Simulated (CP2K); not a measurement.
**GFN2-xTB run of CH4AlO (SMILES [CH3][Al][OH])**

Aim: the vertical ionisation energy of CH4AlO at GFN2-xTB, from 2 runs. 

The calculation is run with CP2K 2026.2.

3 further runs of the same task are left out: 2 that didn't finish, 1 set aside as unsound or not needed.

### Step 1. The system as given

CH4AlO: 7 atoms, total charge 0, spin state doublet. As SMILES, `[CH3][Al][OH]`. Geometry: a GFN2-xTB relaxation, a rough one for these elements and not checked as a minimum. This is one conformer, not always the lowest.

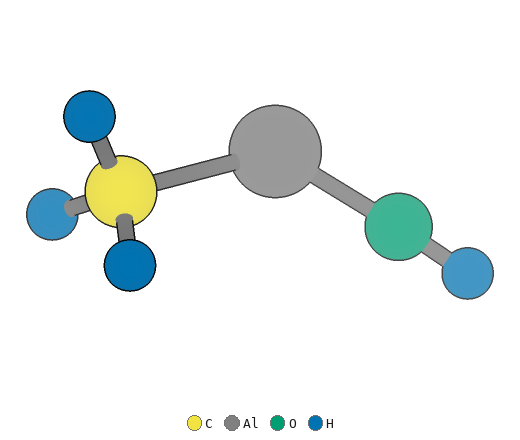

The structure, seen from a chosen angle (carbon yellow, aluminium grey, oxygen teal, hydrogen blue).

### Step 2. Energy and forces at GFN2-xTB

Contents of calc.inp:

```
&FORCE_EVAL
  METHOD QUICKSTEP
  &DFT
    CHARGE 0
    MULTIPLICITY 2
    LSD T
    &QS
      METHOD XTB
      EPS_DEFAULT 1.0E-10
      &XTB
        GFN_TYPE TBLITE
        &TBLITE
          METHOD GFN2
        &END
        CHECK_ATOMIC_CHARGES F
      &END
    &END
    &POISSON
      PERIODIC NONE
      POISSON_SOLVER ANALYTIC
    &END
    &SCF
      SCF_GUESS ATOMIC
      EPS_SCF 1.0E-06
      MAX_SCF 150
      ADDED_MOS 4
      &DIAGONALIZATION
        ALGORITHM STANDARD
      &END
      &MIXING
        METHOD DIRECT_P_MIXING
        ALPHA 0.4
      &END
      &SMEAR ON
        METHOD FERMI_DIRAC
        ELECTRONIC_TEMPERATURE [K] 300
      &END
    &END
    &PRINT
      &MOMENTS
        PERIODIC F
        REFERENCE COM
        MAX_MOMENT 1
      &END
      &MO ON
        ENERGIES T
        OCCUPATION_NUMBERS T
        NDIGITS 6
        &EACH
          QS_SCF 0
        &END
        ADD_LAST NUMERIC
      &END
      &HIRSHFELD OFF
      &END
    &END
  &END
  &SUBSYS
    &CELL
      ABC [angstrom] 13.9 13 12.5
      PERIODIC NONE
    &END
    &COORD
      UNIT bohr
      C     -1.8153465     1.0444894    -0.8065351
      Al     1.7653632    -0.4094659    -0.8489406
      O      3.3701754    -1.9043526     1.3749080
      H     -3.1193331    -0.1087726    -1.9148217
      H     -1.8312391     2.9405839    -1.6243141
      H     -2.5856556     1.1858787     1.1044693
      H      4.2160357    -2.7483610     2.7152152
    &END
    &TOPOLOGY
      &CENTER_COORDINATES
      &END
    &END
  &END
  &PRINT
    &FORCES ON
    &END
  &END
&END

&GLOBAL
  PROJECT calc
  RUN_TYPE ENERGY_FORCE
  PRINT_LEVEL MEDIUM
&END
```

Run with:

```console
$ OMP_NUM_THREADS=1 cp2k.psmp calc.inp > calc.out
```

Output:

```text
CP2K| version string:                                       CP2K version 2026.2
[...]
 GLOBAL| Method name                                                        CP2K
[...]
 GLOBAL| Run type                                                   ENERGY_FORCE
[...]
                             - Atoms:                                          7
[...]
                             - Spherical basis functions:                     21
[...]
 Number of electrons:                                                          9
[...]
  *** SCF run converged in    17 steps ***
[...]
  Fermi energy:                                                -0.27791878268303
[...]
 TB_DIPOLE| Moment [Debye]          0.56889521      -0.20339816      -0.05062062
 TB_DIPOLE| Derivative [a.u.]       0.00000000       0.00000000       0.00000000
[...]
 ENERGY| Total FORCE_EVAL ( QS ) energy [hartree]             -9.315743382958953
 FORCES| Atomic forces [hartree/bohr]
 FORCES|   Atom     x               y               z               |f|
 FORCES|      1  8.69571934E-04 -9.24206061E-05  4.01400226E-04   9.62194917E-04
 FORCES|      2 -4.53909898E-04  5.00557474E-04 -5.18285328E-04   8.51593601E-04
 FORCES|      3  1.24214799E-04 -2.14256120E-04  6.13251596E-04   6.61371697E-04
 FORCES|      4 -2.31412886E-04 -2.14614626E-04 -9.17647464E-05   3.28682415E-04
 FORCES|      5 -1.24718755E-04 -7.79748170E-06 -8.16245842E-05   1.49258639E-04
 FORCES|      6 -1.11883106E-04  8.12378373E-05 -1.00652581E-04   1.71021513E-04
 FORCES|      7 -7.18620890E-05 -5.27064780E-05 -2.22324581E-04   2.39521089E-04
 FORCES| Sum     2.41912610E-17 -6.15759071E-17 -1.05791027E-16
 FORCES| Total atomic force                                       1.24773999E-16
[...]
```

Wall time 0.3 s (1 thread of Arm Neoverse V1, shared host).

### Step 3. The singlet cation, same level

Contents of gas.inp:

```
&FORCE_EVAL
 METHOD QUICKSTEP
 &DFT
  CHARGE 1
  &QS
   METHOD XTB
   EPS_DEFAULT 1.0E-10
   &XTB
    GFN_TYPE TBLITE
    &TBLITE
     METHOD GFN2
    &END
    CHECK_ATOMIC_CHARGES F
   &END
  &END
  &POISSON
   PERIODIC NONE
   POISSON_SOLVER ANALYTIC
  &END
  &SCF
   SCF_GUESS ATOMIC
   EPS_SCF 1.0E-06
   MAX_SCF 150
   ADDED_MOS 8
   &DIAGONALIZATION
    ALGORITHM STANDARD
   &END
   &MIXING
    METHOD DIRECT_P_MIXING
    ALPHA 0.4
   &END
   &SMEAR ON
    METHOD FERMI_DIRAC
    ELECTRONIC_TEMPERATURE [K] 300
   &END
  &END
  &PRINT
   &MOMENTS
    PERIODIC F
    REFERENCE COM
    MAX_MOMENT 1
   &END
   &MO ON
    ENERGIES T
    OCCUPATION_NUMBERS T
    NDIGITS 6
    &EACH
     QS_SCF 0
    &END
    ADD_LAST NUMERIC
   &END
   &HIRSHFELD OFF
   &END
  &END
 &END
 &SUBSYS
  &CELL
   ABC 13.9 13 12.5
   PERIODIC NONE
  &END
  &COORD
   UNIT bohr
   C     -1.8153465     1.0444894    -0.8065351
   Al     1.7653632    -0.4094659    -0.8489406
   O      3.3701754    -1.9043526     1.3749080
   H     -3.1193331    -0.1087726    -1.9148217
   H     -1.8312391     2.9405839    -1.6243141
   H     -2.5856556     1.1858787     1.1044693
   H      4.2160357    -2.7483610     2.7152152
  &END
  &TOPOLOGY
   &CENTER_COORDINATES
   &END
  &END
 &END
 &PRINT
  &FORCES ON
  &END
 &END
&END

&GLOBAL
 PROJECT gas
 RUN_TYPE ENERGY_FORCE
 PRINT_LEVEL MEDIUM
&END
```

Run with:

```console
$ OMP_NUM_THREADS=1 cp2k.psmp -i gas.inp > gas.out 2>&1
```

Output:

```text
CP2K| version string:                                       CP2K version 2026.2
[...]
 GLOBAL| Method name                                                        CP2K
[...]
 GLOBAL| Run type                                                   ENERGY_FORCE
[...]
                             - Atoms:                                          7
[...]
                             - Spherical basis functions:                     21
[...]
 Number of electrons:                                                         16
[...]
  *** SCF run converged in    27 steps ***
[...]
  Fermi energy:                                                -0.59681795971577
[...]
 TB_DIPOLE| Moment [Debye]         -2.29984956       1.11061939      -0.38846260
 TB_DIPOLE| Derivative [a.u.]       0.00000000       0.00000000       0.00000000
[...]
 ENERGY| Total FORCE_EVAL ( QS ) energy [hartree]             -8.890534483664364
 FORCES| Atomic forces [hartree/bohr]
 FORCES|   Atom     x               y               z               |f|
 FORCES|      1 -3.80843224E-04  4.97378711E-03 -1.17520477E-02   1.27669192E-02
 FORCES|      2 -1.26102359E-02 -1.23337143E-02  4.67205158E-02   4.99394148E-02
 FORCES|      3 -1.10627919E-02  1.61261521E-02 -3.05599882E-02   3.62815521E-02
 FORCES|      4  3.27362061E-03 -5.43369960E-03 -3.03568369E-03   7.03257128E-03
 FORCES|      5  4.55812375E-03  3.59108063E-03 -2.93220326E-03   6.50155121E-03
 FORCES|      6  1.00574092E-02 -4.28364715E-03  1.80205146E-03   1.10791923E-02
 FORCES|      7  6.16471739E-03 -2.63995880E-03 -2.42644371E-04   6.71058859E-03
 FORCES| Sum    -6.24500451E-17 -2.68882139E-17 -1.14383329E-16
 FORCES| Total atomic force                                       1.33065887E-16
[...]
```

Wall time 0.28 s (1 thread of Arm Neoverse V1, shared host).

### Step 4. What came out

Level: GFN2-xTB.

| quantity | value |
| --- | --- |
| doublet CH4AlO: total energy | -9.31574 Eh |
| doublet CH4AlO: dipole moment (from atomic charges alone) | 0.61 D |
| doublet CH4AlO: HOMO energy (highest over α and β) | -7.81 eV |
| doublet CH4AlO: LUMO energy (lowest over α and β) | -7.31 eV |
| doublet CH4AlO: largest force on an atom | 0.049 eV/Å |
| singlet cation: total energy | -8.89053 Eh |
| singlet cation: HOMO energy | -18.17 eV |
| singlet cation: LUMO energy | -15.34 eV |
| singlet cation: HOMO–LUMO gap | 2.83 eV |
| singlet cation: largest force on an atom | 2.568 eV/Å |
| vertical ionisation energy (to the singlet cation) | 11.571 eV |

Removing an electron at fixed nuclei costs 11.57 eV (267 kcal/mol). Only the singlet of the ionised species was computed; a triplet could lie lower. xTB total energies overstate such differences by several eV unless an empirical shift is taken off; none is applied here. The dipole (doublet CH4AlO) comes from point charges on the atoms alone, without atomic dipoles, so it is partial.
